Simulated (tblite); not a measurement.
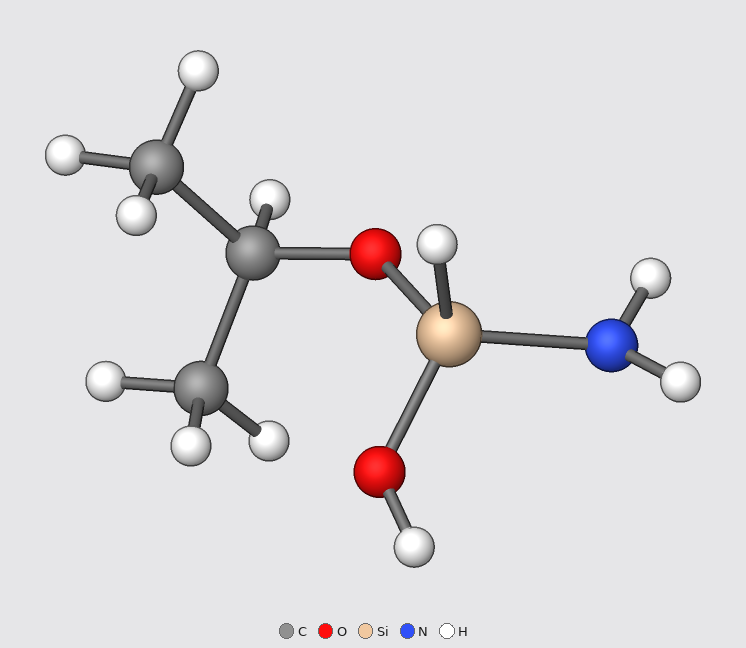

Figure made from data computed with tblite.

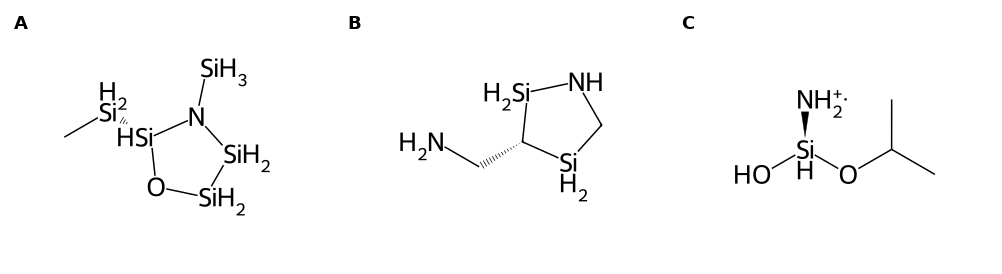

### The first picture shows one of the molecules drawn in the second. Which?

C, `CC(C)O[Si@H]([NH2+])O`.

Timing: 3 timed runs behind this (inputs of 18 to 21 atoms) took 0.66 to 1.6 s of wall time each, on one thread of Arm Neoverse V1. The hosts were shared, so the times are rough.
